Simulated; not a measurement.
# Nudged elastic band, with input and output: GaNH₆O

The run: nudged elastic band of GaNH₆O. Method and program: RHF/def2-SVP.

It belongs to a series of runs on one base structure; here: band between the two ends. Figures and captions count atoms from 1; the log counts them from 0 in places.

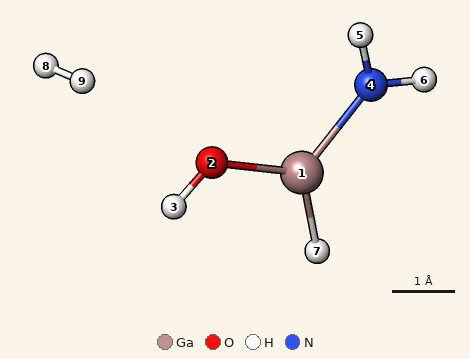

*The input geometry (ball-and-stick view, seen on its broad side; atoms are numbered from 1 in the order of the input). Sticks mark near contacts.*

Bond lengths as drawn: Ga–H 1.56 Å, Ga–N 1.81 Å, Ga–O 1.78 Å, H–H 0.75 Å, H–N 1.00 Å and H–O 0.94 Å.

Key numbers

- outcome: converged
- highest image above the start: 1.503 eV
- highest image above the end: 1.629 eV
- hardware: 2 threads of Arm Neoverse V2, 24 GiB of memory available, shared host
- wall time: 2.7 min (CPU time 4.8 min)
- peak memory: 0.17 GiB

Remarks

Whether the highest image is a saddle point, and of what order, was not checked.

The input
```yaml
crystal:
  periodic: [false, false, false]
  atoms:
    - { symbol: Ga, position_ang: [-0.007545, -0.42834, -0.358571] }
    - { symbol: O, position_ang: [0.027727, -0.153761, 1.401588] }
    - { symbol: H, position_ang: [-0.77402, -0.182383, 1.896818] }
    - { symbol: "N", position_ang: [1.622371, -0.431982, -1.135326] }
    - { symbol: H, position_ang: [2.474666, -0.300047, -0.626999] }
    - { symbol: H, position_ang: [1.793554, -0.565465, -2.111518] }
    - { symbol: H, position_ang: [-1.350046, -0.640687, -1.128348] }
    - { symbol: H, position_ang: [-0.048341, 3.141048, 2.385915] }
    - { symbol: H, position_ang: [0.073234, 2.424216, 2.21134] }
basis:
  gaussian: { orbitals: def2-SVP }
hamiltonian:
  xc: hf
neb:
  order_check: false
  images: 7
  f_tol: 0.05
  max_iterations: 60
  final_atoms:
    - { symbol: Ga, position_ang: [-0.00203317, 0.64401101, -0.31863996] }
    - { symbol: O, position_ang: [0.04500551, 0.21758999, 1.93449946] }
    - { symbol: H, position_ang: [-0.66061201, -0.31624688, 2.27315713] }
    - { symbol: "N", position_ang: [1.55278828, -0.0622771, -0.97998864] }
    - { symbol: H, position_ang: [1.66456587, -1.01347774, -1.268466] }
    - { symbol: H, position_ang: [2.4235335, 0.42840532, -1.02005065] }
    - { symbol: H, position_ang: [-1.31855873, -0.21296967, -0.50385131] }
    - { symbol: H, position_ang: [-0.02901174, 2.20887359, -0.08647558] }
    - { symbol: H, position_ang: [0.13592248, 0.96869048, 2.50471455] }
  initial_path:
    images:
      - { positions_ang: [[-0.007545, -0.42834, -0.358571], [0.027727, -0.153761, 1.401588], [-0.77402, -0.182383, 1.896818], [1.622371, -0.431982, -1.135326], [2.474666, -0.300047, -0.626999], [1.793554, -0.565465, -2.111518], [-1.350046, -0.640687, -1.128348], [-0.048341, 3.141048, 2.385915], [0.073234, 2.424216, 2.21134]] }
      - { positions_ang: [[-0.00680612, -0.32363429, -0.26431556], [0.02142708, -0.08928255, 1.59004547], [-0.80777612, -0.17384876, 2.04997795], [1.63264824, -0.34408637, -1.08892041], [2.38564411, -0.47898367, -0.75865449], [1.87627857, -0.22008241, -1.90301815], [-1.35420985, -0.4893278, -1.03670056], [-0.01083221, 2.80348529, 1.91765402], [0.0752263, 2.17835957, 2.02883074]] }
      - { positions_ang: [[-0.00606724, -0.21892858, -0.17006012], [0.01512716, -0.0248041, 1.77850294], [-0.84153225, -0.16531452, 2.2031379], [1.64292548, -0.25619074, -1.04251482], [2.29662222, -0.65792034, -0.89030999], [1.95900314, 0.12530018, -1.6945183], [-1.3583737, -0.33796861, -0.94505313], [0.02667658, 2.46592258, 1.44939304], [0.07721861, 1.93250314, 1.84632148]] }
      - { positions_ang: [[-0.00532836, -0.11422287, -0.07580468], [0.00882724, 0.03967435, 1.96696042], [-0.87528837, -0.15678027, 2.35629785], [1.65320272, -0.16829512, -0.99610923], [2.20760033, -0.83685702, -1.02196548], [2.04172771, 0.47068277, -1.48601845], [-1.36253755, -0.18660941, -0.85340569], [0.06418536, 2.12835986, 0.98113205], [0.07921091, 1.68664671, 1.66381222]] }
      - { positions_ang: [[-0.00458949, -0.00951716, 0.01845076], [0.00252733, 0.1041528, 2.15541789], [-0.9090445, -0.14824603, 2.5094578], [1.66347997, -0.08039949, -0.94970365], [2.11857844, -1.01579369, -1.15362098], [2.12445228, 0.81606536, -1.2775186], [-1.36670139, -0.03525022, -0.76175826], [0.10169415, 1.79079715, 0.51287107], [0.08120322, 1.44079028, 1.48130296]] }
      - { positions_ang: [[-0.00395041, 0.15386488, -0.06582192], [0.01314687, 0.13251209, 2.10018828], [-0.84693638, -0.19024625, 2.45038263], [1.63580704, -0.07586889, -0.95727489], [2.0050753, -1.0152147, -1.18233223], [2.19922259, 0.71915035, -1.21315161], [-1.35466573, -0.07968008, -0.69728152], [0.06901768, 1.89531626, 0.36303441], [0.09488303, 1.32276533, 1.73715585]] }
      - { positions_ang: [[-0.00331133, 0.31724692, -0.1500946], [0.02376642, 0.16087139, 2.04495868], [-0.78482825, -0.23224646, 2.39130746], [1.60813412, -0.07133829, -0.96484614], [1.89157216, -1.01463571, -1.21104349], [2.27399289, 0.62223534, -1.14878462], [-1.34263006, -0.12410995, -0.63280478], [0.03634121, 1.99983537, 0.21319775], [0.10856285, 1.20474038, 1.99300875]] }
      - { positions_ang: [[-0.00267225, 0.48062897, -0.23436728], [0.03438597, 0.18923069, 1.98972907], [-0.72272013, -0.27424667, 2.33223229], [1.5804612, -0.0668077, -0.97241739], [1.77806901, -1.01405672, -1.23975474], [2.34876319, 0.52532033, -1.08441764], [-1.3305944, -0.16853981, -0.56832805], [0.00366473, 2.10435448, 0.06336109], [0.12224266, 1.08671543, 2.24886165]] }
      - { positions_ang: [[-0.00203317, 0.64401101, -0.31863996], [0.04500551, 0.21758999, 1.93449946], [-0.66061201, -0.31624688, 2.27315713], [1.55278828, -0.0622771, -0.97998864], [1.66456587, -1.01347774, -1.268466], [2.4235335, 0.42840532, -1.02005065], [-1.31855873, -0.21296967, -0.50385131], [-0.02901174, 2.20887359, -0.08647558], [0.13592248, 0.96869048, 2.50471455]] }
```

Launched with:
```bash
dft run input.yaml --threads 2 --pin off --max-ram 3072MiB --backend cpu --events-out ev --progress --plain --runs-dir out
```

The program's output
```
Engine: dft, aarch64-unknown-linux-gnu
Functional definition: HF
  exchange = exact_x
  correlation = 0
961 factors; integrals over basis functions are off by at most 4.8e-4 eV
mean field evaluation 1: about -55934.2714 eV, gradient 4.7e1 eV
mean field evaluation 2: about -55934.3146 eV, gradient 4.7e1 eV
mean field evaluation 4: about -55938.7564 eV, gradient 2.9e0 eV
mean field evaluation 8: about -55938.7891 eV, gradient 1.6e-4 eV
mean field -55938.78907253 eV, -2055.7125817425 hartree, gradient 1.3e-5 eV, S^2 0.000000; 0 other end points of the search recorded, 0 dependent functions left out
the calculation of the forces begins
reference -55938.78907253 eV, -2055.7125817425 hartree; 26, 26 occupied and 64, 64 virtual orbitals, 961 factors
964 factors; integrals over basis functions are off by at most 1.3e-3 eV
mean field evaluation 16: about -55938.9119 eV, gradient 7.0e-1 eV
mean field -55938.91542612 eV, -2055.7172251512 hartree, gradient 1.7e-5 eV, S^2 0.000000; 0 other end points of the search recorded, 0 dependent functions left out
[... from here on the field's lines of each further geometry are left out, up to the last ...]
NEB iter   1: max|band force component| = 2.443e1 eV/Å  barrier→ = 4.6568 eV  barrier← = 4.7831 eV  Δτ_max = 0.2000 Å  (305 SCF iters)
NEB iter   2: max|band force component| = 1.911e0 eV/Å  barrier→ = 1.6331 eV  barrier← = 1.7594 eV  Δτ_max = 0.2000 Å  (218 SCF iters)
NEB iter   3: max|band force component| = 2.989e0 eV/Å  barrier→ = 1.7418 eV  barrier← = 1.8682 eV  Δτ_max = 0.0999 Å  (215 SCF iters)
NEB iter   4: max|band force component| = 8.070e-1 eV/Å  barrier→ = 1.8351 eV  barrier← = 1.9614 eV  Δτ_max = 0.2000 Å  (219 SCF iters)
NEB iter   5: max|band force component| = 3.306e0 eV/Å  barrier→ = 1.8668 eV  barrier← = 1.9932 eV  Δτ_max = 0.1002 Å  (221 SCF iters)
NEB iter   6: max|band force component| = 9.259e-1 eV/Å  barrier→ = 1.4832 eV  barrier← = 1.6095 eV  Δτ_max = 0.1991 Å  (220 SCF iters)
NEB iter   7: max|band force component| = 8.554e-1 eV/Å  barrier→ = 1.0415 eV  barrier← = 1.1679 eV  Δτ_max = 0.0556 Å  (215 SCF iters)
NEB iter   8: max|band force component| = 5.038e-1 eV/Å  barrier→ = 0.9658 eV  barrier← = 1.0921 eV  Δτ_max = 0.1148 Å  (221 SCF iters)
NEB iter   9: max|band force component| = 5.337e-1 eV/Å  barrier→ = 0.9256 eV  barrier← = 1.0519 eV  Δτ_max = 0.0576 Å  (211 SCF iters)
NEB iter  10: max|band force component| = 1.292e0 eV/Å  barrier→ = 0.9422 eV  barrier← = 1.0686 eV  CI = image 5  Δτ_max = 0.1159 Å  (209 SCF iters)
NEB iter  11: max|band force component| = 1.072e0 eV/Å  barrier→ = 1.0860 eV  barrier← = 1.2124 eV  CI = image 5  Δτ_max = 0.1976 Å  (219 SCF iters)
NEB iter  12: max|band force component| = 1.138e0 eV/Å  barrier→ = 1.4676 eV  barrier← = 1.5940 eV  CI = image 5  Δτ_max = 0.1616 Å  (215 SCF iters)
NEB iter  13: max|band force component| = 8.797e-1 eV/Å  barrier→ = 1.7037 eV  barrier← = 1.8301 eV  CI = image 5  Δτ_max = 0.0817 Å  (222 SCF iters)
NEB iter  14: max|band force component| = 6.143e-1 eV/Å  barrier→ = 1.7182 eV  barrier← = 1.8445 eV  CI = image 5  Δτ_max = 0.1610 Å  (215 SCF iters)
NEB iter  15: max|band force component| = 3.034e-1 eV/Å  barrier→ = 1.6889 eV  barrier← = 1.8153 eV  CI = image 5  Δτ_max = 0.0610 Å  (222 SCF iters)
NEB iter  16: max|band force component| = 2.523e-1 eV/Å  barrier→ = 1.6733 eV  barrier← = 1.7997 eV  CI = image 5  Δτ_max = 0.1633 Å  (214 SCF iters)
NEB iter  17: max|band force component| = 5.106e-1 eV/Å  barrier→ = 1.6455 eV  barrier← = 1.7719 eV  CI = image 5  Δτ_max = 0.0819 Å  (220 SCF iters)
NEB iter  18: max|band force component| = 3.383e-1 eV/Å  barrier→ = 1.6269 eV  barrier← = 1.7533 eV  CI = image 5  Δτ_max = 0.1623 Å  (218 SCF iters)
NEB iter  19: max|band force component| = 4.999e-1 eV/Å  barrier→ = 1.5927 eV  barrier← = 1.7191 eV  CI = image 5  Δτ_max = 0.0818 Å  (221 SCF iters)
NEB iter  20: max|band force component| = 5.640e-1 eV/Å  barrier→ = 1.5780 eV  barrier← = 1.7043 eV  CI = image 5  Δτ_max = 0.0819 Å  (218 SCF iters)
NEB iter  21: max|band force component| = 6.014e-1 eV/Å  barrier→ = 1.5639 eV  barrier← = 1.6903 eV  CI = image 5  Δτ_max = 0.1642 Å  (219 SCF iters)
NEB iter  22: max|band force component| = 6.427e-1 eV/Å  barrier→ = 1.5405 eV  barrier← = 1.6669 eV  CI = image 5  Δτ_max = 0.1635 Å  (223 SCF iters)
NEB iter  23: max|band force component| = 5.747e-1 eV/Å  barrier→ = 1.5226 eV  barrier← = 1.6490 eV  CI = image 5  Δτ_max = 0.1636 Å  (221 SCF iters)
NEB iter  24: max|band force component| = 4.847e-1 eV/Å  barrier→ = 1.5173 eV  barrier← = 1.6436 eV  CI = image 5  Δτ_max = 0.1660 Å  (215 SCF iters)
NEB iter  25: max|band force component| = 4.688e-1 eV/Å  barrier→ = 1.5058 eV  barrier← = 1.6322 eV  CI = image 5  Δτ_max = 0.1630 Å  (211 SCF iters)
NEB iter  26: max|band force component| = 4.670e-1 eV/Å  barrier→ = 1.5034 eV  barrier← = 1.6298 eV  CI = image 5  Δτ_max = 0.1631 Å  (197 SCF iters)
NEB iter  27: max|band force component| = 5.253e-1 eV/Å  barrier→ = 1.5031 eV  barrier← = 1.6295 eV  CI = image 5  Δτ_max = 0.0824 Å  (205 SCF iters)
NEB iter  28: max|band force component| = 3.926e-1 eV/Å  barrier→ = 1.5030 eV  barrier← = 1.6293 eV  CI = image 5  Δτ_max = 0.0818 Å  (198 SCF iters)
NEB iter  29: max|band force component| = 1.211e-1 eV/Å  barrier→ = 1.5029 eV  barrier← = 1.6292 eV  CI = image 5  Δτ_max = 0.0489 Å  (198 SCF iters)
NEB iter  30: max|band force component| = 8.319e-2 eV/Å  barrier→ = 1.5028 eV  barrier← = 1.6292 eV  CI = image 5  Δτ_max = 0.1091 Å  (187 SCF iters)
NEB iter  31: max|band force component| = 2.602e-1 eV/Å  barrier→ = 1.5028 eV  barrier← = 1.6292 eV  CI = image 5  Δτ_max = 0.0534 Å  (196 SCF iters)
the calculation of the forces begins
reference -55938.84541078 eV, -2055.7146521350 hartree; 26, 26 occupied and 64, 64 virtual orbitals, 963 factors
962 factors; integrals over basis functions are off by at most 1.4e-3 eV
mean field -55937.28623862 eV, -2055.6573536149 hartree, gradient 8.5e-6 eV, S^2 0.000000; 1 other end points of the search recorded, 0 dependent functions left out
the calculation of the forces begins
reference -55937.28623862 eV, -2055.6573536149 hartree; 26, 26 occupied and 64, 64 virtual orbitals, 962 factors
NEB iter  32: max|band force component| = 4.623e-2 eV/Å  barrier→ = 1.5028 eV  barrier← = 1.6292 eV  CI = image 5  Δτ_max = 0.0000 Å  (427 SCF iters)
```

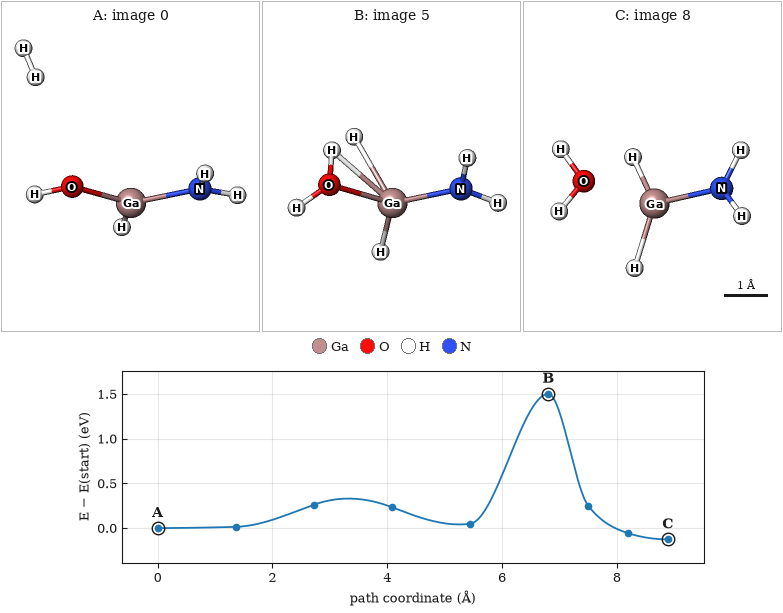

*Images of the last band (counted from 0; ball-and-stick, seen at a tilt) above the energy along the path; the line is a cubic interpolation that uses the forces.*

The highest image is number 5, 1.503 eV above the start and 1.629 eV above the end (the climbing image); the end lies 0.126 eV below the start. The path is 8.89 Å long. The band converged in 32 iterations.

```
Total energy: -55937.28623862 eV, -2055.6573536149 hartree
Atom 0 at    -0.002113     0.166355    -0.061514 Å, force    -0.000958     0.001115     0.000290 eV/Å
Atom 1 at     0.140153     0.297157     1.878585 Å, force     0.003406    -0.001505     0.003368 eV/Å
Atom 2 at    -0.468480    -0.086621     2.494564 Å, force    -0.001171    -0.000279    -0.001175 eV/Å
Atom 3 at     1.609086    -0.184816    -0.823320 Å, force    -0.003852    -0.000253     0.000249 eV/Å
Atom 4 at     1.714280    -0.475353    -1.774930 Å, force     0.003333     0.000790     0.001257 eV/Å
Atom 5 at     2.480440     0.127573    -0.442794 Å, force     0.000194    -0.000798    -0.001810 eV/Å
Atom 6 at    -1.377045    -0.336163    -0.603861 Å, force     0.000056     0.000081     0.000082 eV/Å
Atom 7 at    -0.187882     1.943667     0.507672 Å, force     0.000124    -0.000443    -0.000029 eV/Å
Atom 8 at    -0.096839     1.410799     1.360497 Å, force    -0.001132     0.001291    -0.002230 eV/Å
Dipole moment:    -0.092501    -0.102472     0.058512 e Å
this run last wrote the band of iteration 32 to [file]
```

The last band as extended XYZ (Å, eV, eV/Å)
```
9
Properties=species:S:1:pos:R:3:forces:R:3 image=0 energy=-55938.78907
Ga   -0.0075   -0.4283   -0.3586   -0.0112  -0.0039   0.0043
O     0.0277   -0.1538    1.4016   -0.0029   0.0032  -0.0057
H    -0.7740   -0.1824    1.8968   -0.0016   0.0021   0.0054
N     1.6224   -0.4320   -1.1353    0.0241  -0.0030  -0.0103
H     2.4747   -0.3000   -0.6270   -0.0066  -0.0010  -0.0012
H     1.7936   -0.5655   -2.1115   -0.0061   0.0053   0.0064
H    -1.3500   -0.6407   -1.1283    0.0022  -0.0031  -0.0011
H    -0.0483    3.1410    2.3859    0.0012  -0.0030   0.0022
H     0.0732    2.4242    2.2113    0.0009   0.0034   0.0000
9
Properties=species:S:1:pos:R:3:forces:R:3 image=1 energy=-55938.77481
Ga   -0.0203   -0.2973   -0.1835    0.0019   0.0008  -0.0017
O     0.0506   -0.5383    1.5795   -0.0006   0.0040  -0.0014
H    -0.7453   -0.5818    2.0829    0.0002   0.0036  -0.0006
N     1.5955   -0.3096   -0.9914   -0.0039  -0.0005   0.0044
H     2.4547   -0.4522   -0.4983    0.0046   0.0069   0.0026
H     1.7528   -0.1411   -1.9641   -0.0009  -0.0131  -0.0125
H    -1.3760   -0.0964   -0.9330    0.0011  -0.0011  -0.0033
H     0.0082    2.9822    1.5783   -0.0011   0.0012   0.0084
H     0.0915    2.2971    1.8644   -0.0015  -0.0018   0.0042
9
Properties=species:S:1:pos:R:3:forces:R:3 image=2 energy=-55938.52716
Ga   -0.0547   -0.3348   -0.0763   -0.0064   0.0263   0.0011
O     0.0386   -0.7076    1.6624    0.0128  -0.0622  -0.0057
H    -0.7512   -0.7713    2.1739   -0.0014  -0.0359  -0.0113
N     1.5272   -0.2830   -0.9939    0.0359  -0.0370  -0.0195
H     2.2799   -0.8891   -0.7329    0.0724   0.0013   0.2066
H     1.9148    0.5855   -1.3102   -0.1067   0.0152  -0.1913
H    -1.4550   -0.1202   -0.7379   -0.0053   0.0992   0.0083
H     0.1194    2.9408    0.9990   -0.0027  -0.0060   0.0045
H     0.1926    2.4423    1.5508    0.0014  -0.0008   0.0072
9
Properties=species:S:1:pos:R:3:forces:R:3 image=3 energy=-55938.55598
Ga   -0.0503   -0.4183   -0.0467   -0.0039  -0.0356   0.0242
O     0.0378   -0.3818    1.7328    0.0022   0.0773  -0.0072
H    -0.7454   -0.5040    2.2438   -0.0065   0.0480   0.0004
N     1.5243   -0.1947   -0.9398    0.0402   0.0670  -0.0128
H     1.9289   -0.9085   -1.5120   -0.1255  -0.0179  -0.2333
H     2.2596    0.3687   -0.5629    0.0843  -0.0303   0.2373
H    -1.4390   -0.5989   -0.7419    0.0101  -0.1155  -0.0127
H     0.1177    3.0115    0.9156    0.0032   0.0075   0.0072
H     0.1778    2.4885    1.4460   -0.0040  -0.0005  -0.0030
9
Properties=species:S:1:pos:R:3:forces:R:3 image=4 energy=-55938.73972
Ga    0.0487   -0.2903    0.0706   -0.0220  -0.0010   0.0282
O     0.2118   -0.2178    1.8450    0.0141  -0.0764   0.0012
H    -0.5558   -0.2259    2.3922   -0.0030  -0.0144  -0.0070
N     1.6231   -0.3157   -0.8139    0.0079  -0.0156  -0.0265
H     1.7198   -0.3558   -1.8084    0.0075   0.0049   0.0088
H     2.5126   -0.2755   -0.3571    0.0088  -0.0146   0.0004
H    -1.3480   -0.3235   -0.6285    0.0032  -0.0336  -0.0012
H    -0.2662    2.6351    0.6103   -0.0121   0.0724   0.0122
H    -0.1343    2.2318    1.2247   -0.0044   0.0783  -0.0162
9
Properties=species:S:1:pos:R:3:forces:R:3 image=5 energy=-55937.28624
Ga   -0.0021    0.1664   -0.0615   -0.0010   0.0011   0.0003
O     0.1402    0.2972    1.8786    0.0034  -0.0015   0.0034
H    -0.4685   -0.0866    2.4946   -0.0012  -0.0003  -0.0012
N     1.6091   -0.1848   -0.8233   -0.0039  -0.0003   0.0002
H     1.7143   -0.4754   -1.7749    0.0033   0.0008   0.0013
H     2.4804    0.1276   -0.4428    0.0002  -0.0008  -0.0018
H    -1.3770   -0.3362   -0.6039    0.0001   0.0001   0.0001
H    -0.1879    1.9437    0.5077    0.0001  -0.0004   0.0000
H    -0.0968    1.4108    1.3605   -0.0011   0.0013  -0.0022
9
Properties=species:S:1:pos:R:3:forces:R:3 image=6 energy=-55938.54001
Ga   -0.0264    0.4120   -0.2463   -0.0307   0.3185  -0.2467
O     0.1374    0.3142    1.9275   -0.0072   0.0399   0.0668
H    -0.4867   -0.1025    2.5053   -0.0255  -0.0045   0.0169
N     1.5994   -0.2114   -0.8339   -0.0037  -0.0347  -0.0041
H     1.7155   -0.5715   -1.7609    0.0184  -0.1376   0.0326
H     2.4646    0.1712   -0.5042   -0.0172   0.0749  -0.0749
H    -1.3524   -0.3574   -0.6159    0.0444  -0.0626  -0.0129
H    -0.1697    1.9634    0.2059    0.0031   0.0228  -0.4269
H    -0.0701    1.2446    1.8575    0.0185  -0.2167   0.6492
9
Properties=species:S:1:pos:R:3:forces:R:3 image=7 energy=-55938.84541
Ga   -0.0141    0.5593   -0.3032    0.0044   0.0409  -0.0217
O     0.0797    0.2905    1.9376   -0.0233   0.0024   0.0022
H    -0.4807   -0.2932    2.4296   -0.0012  -0.0543  -0.0246
N     1.5775   -0.1378   -0.8934    0.0008   0.0260  -0.0122
H     1.6501   -0.8499   -1.5919   -0.0084  -0.0999   0.0676
H     2.4679    0.2893   -0.7323    0.0045   0.0512  -0.0694
H    -1.3232   -0.2736   -0.6121    0.0184   0.0061   0.0011
H    -0.0894    2.1108    0.0300    0.0128   0.0453  -0.0742
H    -0.0560    1.1672    2.2707   -0.0081  -0.0177   0.1314
9
Properties=species:S:1:pos:R:3:forces:R:3 image=8 energy=-55938.91543
Ga   -0.0020    0.6440   -0.3186   -0.0203   0.0118   0.0164
O     0.0450    0.2176    1.9345    0.0146  -0.0010  -0.0101
H    -0.6606   -0.3162    2.2732    0.0017   0.0138   0.0077
N     1.5528   -0.0623   -0.9800    0.0000   0.0012  -0.0132
H     1.6646   -1.0135   -1.2685    0.0121  -0.0117   0.0008
H     2.4235    0.4284   -1.0201    0.0144  -0.0042  -0.0026
H    -1.3186   -0.2130   -0.5039   -0.0077  -0.0063  -0.0066
H    -0.0290    2.2089   -0.0865   -0.0011   0.0089   0.0012
H     0.1359    0.9687    2.5047   -0.0136  -0.0124   0.0063
```
